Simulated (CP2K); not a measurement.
**C2H7N2Si (SMILES [H]/N=C/[CH]N[SiH3]) at PDG**

We compute energy and forces of C2H7N2Si. 

The results are computed with CP2K 2026.2.

3 further runs of the same task are left out: 3 that didn't finish.

### Step 1. The structure to begin with

C2H7N2Si has 12 atoms, charge 0, and is taken as a doublet. SMILES: `[H]/N=C/[CH]N[SiH3]`. Geometry: relaxed at GFN2-xTB. This is one conformer, not always the lowest.

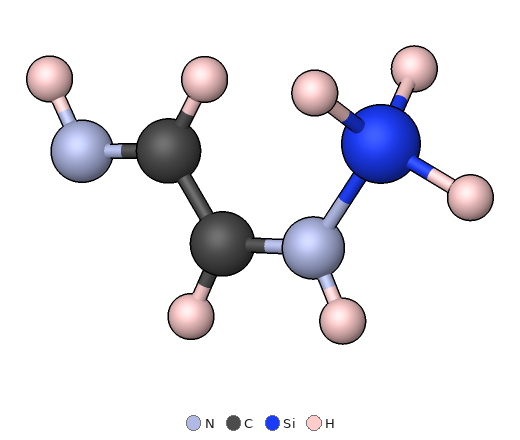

The structure, seen from a chosen angle (nitrogen light blue, carbon dark grey, silicon blue, hydrogen pink).

### Step 2. Energy and gradient at PDG

The input, calc.inp:

```
&global
  project calc
  run_type ENERGY_FORCE
  print_level MEDIUM
&end global
&force_eval
  method QS
  &dft
    charge 0
    multiplicity 2
    unrestricted_kohn_sham T
    &qs
      method PDG
      eps_default 1.0E-10
      &se
        &coulomb
          cutoff [angstrom] 50
          rc_range [angstrom] 0
        &end coulomb
        &exchange
          cutoff [angstrom] 50
          rc_range [angstrom] 0
        &end exchange
      &end se
    &end qs
    &poisson
      periodic NONE
      poisson_solver ANALYTIC
    &end poisson
    &scf
      scf_guess ATOMIC
      eps_scf 1.0E-07
      max_scf 80
      added_mos 2
      &diagonalization
        algorithm STANDARD
      &end diagonalization
      &mixing
        method DIRECT_P_MIXING
        alpha 0.4
      &end mixing
    &end scf
    &print
      &moments
        periodic F
        reference COM
        max_moment 1
      &end moments
      &mo ON
        energies T
        occupation_numbers T
        ndigits 6
        &each
          qs_scf 0
        &end each
        add_last NUMERIC
      &end mo
      &hirshfeld OFF
      &end hirshfeld
    &end print
  &end dft
  &subsys
    &cell
      abc [angstrom] 20 19.2 21.4
      periodic NONE
    &end cell
    &coord
      N      9.361865    10.872735    12.750175
      C      9.889835    10.277355    11.730885
      C      9.090705     9.745805    10.724235
      N      9.592865     9.109395     9.634405
      Si    11.267595     8.810155     9.248315
      H     10.040715    11.219175    13.421395
      H     10.974545    10.151145    11.587245
      H      8.018835     9.840325    10.808945
      H      8.885385     8.778105     8.997195
      H     11.160325     8.095935     7.978605
      H     11.981165    10.078625     9.098985
      H     11.882895     7.980825    10.284995
    &end coord
  &end subsys
  &print
    &forces ON
    &end forces
  &end print
&end force_eval
```

Started as:

```console
OMP_NUM_THREADS=1 cp2k.psmp -i calc.inp -o calc.out
```

What it wrote:

```text
CP2K| version string:                                       CP2K version 2026.2
[...]
 GLOBAL| Method name                                                        CP2K
[...]
 GLOBAL| Run type                                                   ENERGY_FORCE
[...]
                             - Atoms:                                         12
[...]
                             - Spherical basis functions:                     27
[...]
 Number of electrons:                                                         15
[...]
     1 P_Mix/Diag. 0.40E+00    0.0     0.36111819       -19.8656606882 -1.99E+01
[...]
    29 DIIS/Diag.  0.38E-07    0.0     0.00000006       -27.4139623645 -1.42E-13
  *** SCF run converged in    29 steps ***
  Core-core repulsion energy [eV]:                           1971.59509241658952
  Core Hamiltonian energy [eV]:                             -1133.94380755340580
  Two-electron integral energy [eV]:                        -3167.24627558321617
  Electronic energy [eV]:                                   -2717.56694534501412
  Total energy [eV]:                                         -745.97185292842437
  Atomic reference energy [eV]:                               747.50885470092112
  Heat of formation [kcal/mol]:                                35.44410570060485
[...]
 SE_DIPOLE| Moment [Debye]         -2.22371073       1.60147153       2.64547027
 SE_DIPOLE| Derivative [a.u.]       0.00000000       0.00000000       0.00000000
 ENERGY| Total FORCE_EVAL ( QS ) energy [hartree]            -27.413962364456921
 FORCES| Atomic forces [hartree/bohr]
 FORCES|   Atom     x               y               z               |f|
 FORCES|      1  4.44065802E-03  2.24639812E-02  4.05262245E-02   4.65480909E-02
 FORCES|      2  3.61558296E-02 -2.55882283E-03 -1.92283096E-03   3.62972295E-02
 FORCES|      3 -2.01024816E-02 -3.82013617E-03 -8.16725037E-03   2.20319583E-02
 FORCES|      4 -6.91821489E-04 -1.35984957E-02 -2.41418687E-02   2.77169177E-02
 FORCES|      5  3.05716705E-03 -6.65519782E-04 -8.06103509E-04   3.23094256E-03
 FORCES|      6 -1.89829308E-02 -7.69002052E-03 -1.53278770E-02   2.55818664E-02
 FORCES|      7  1.16899125E-02  3.03530282E-04  1.52763813E-03   1.17932126E-02
 FORCES|      8 -2.00173640E-02  8.00731713E-04 -1.87955598E-04   2.00342546E-02
 FORCES|      9  7.64927327E-03  4.10930145E-03  7.81783020E-03   1.16840151E-02
 FORCES|     10  7.85314607E-03  6.29382710E-03  1.16871121E-02   1.54231239E-02
 FORCES|     11 -6.05024574E-03 -1.50715372E-02  1.40128299E-03   1.63009294E-02
 FORCES|     12 -5.00114289E-03  9.43316039E-03 -1.24062018E-02   1.63679500E-02
 FORCES| Sum    -1.24900090E-16 -6.52256027E-16  3.01841885E-16
[...]
```

Run time: 0.34 s. Hardware: 1 thread of Arm Neoverse V1, shared host.

### Step 3. Summary of results

At PDG:

```
                                                  quantity          value
                                              total energy   -27.41396 Eh
   dipole moment (of the density that the program reports)         3.81 D
HOMO energy (Hartree–Fock orbitals) (highest over α and β)       -7.54 eV
 LUMO energy (Hartree–Fock orbitals) (lowest over α and β)        0.55 eV
                 heat of formation at this unrelaxed shape  35.4 kcal/mol
                                  largest force on an atom     2.394 eV/Å
```

The largest force is 2.39 eV/Å: the shape isn't a stationary point for this species at this level.
